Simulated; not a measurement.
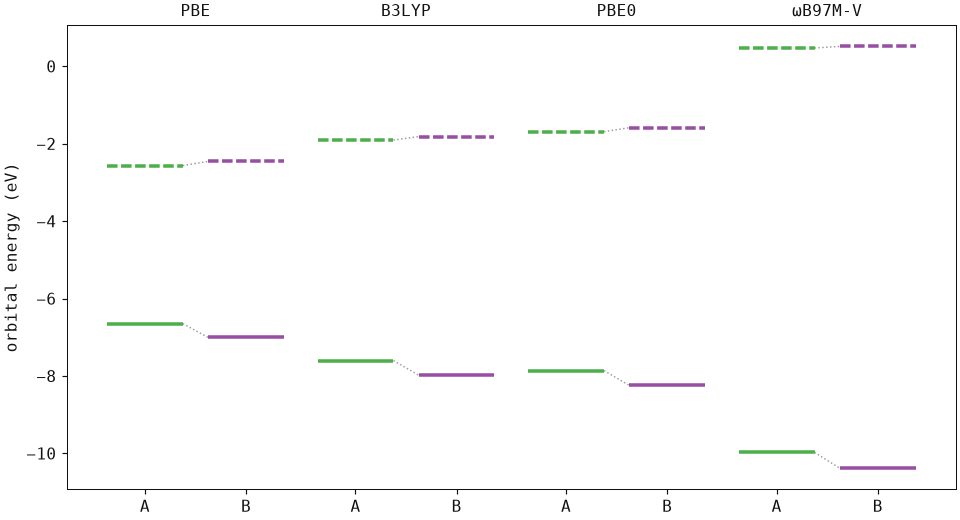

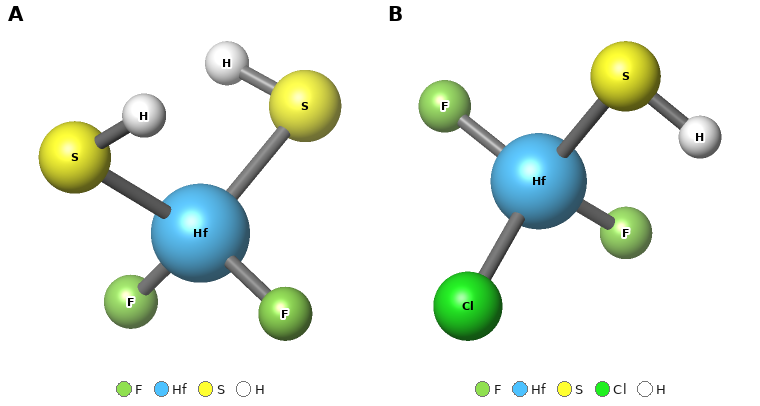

One change: A, HfH₂S₂F₂ (SMILES [F][Hf]([F])([SH])[SH]), becomes B, HfHSClF₂ (SMILES [F][Hf]([F])([SH])[Cl]). SH on Hf is replaced by Cl. HOMO (solid) and LUMO (dashed) computed in def2-TZVPP at PBE0-D4/def2-TZVP geometries, both minima by their frequencies, gas phase. Empty levels above zero depend strongly on the basis.

### What does the change do to HOMO and LUMO?

PBE: the HOMO falls by 0.36 eV, the LUMO rises by 0.11 eV, and the separation goes from 4.08 to 4.55 eV. B3LYP: the HOMO falls by 0.38 eV, the LUMO rises by 0.09 eV, and the separation goes from 5.70 to 6.16 eV. PBE0: the HOMO falls by 0.38 eV, the LUMO rises by 0.10 eV, and the separation goes from 6.17 to 6.66 eV. ωB97M-V: the HOMO falls by 0.41 eV, the LUMO rises by 0.04 eV, and the separation goes from 10.45 to 10.90 eV.

### Do the functionals agree on the effect?

They agree on the direction for both levels; the HOMO shift lies between −0.41 and −0.36 eV and the LUMO shift between 0.04 and 0.11 eV, while the separations themselves differ by up to 6.4 eV between functionals.

Note: core potentials past krypton; spin-orbit coupling is left out, and with Hf it can shift these values.
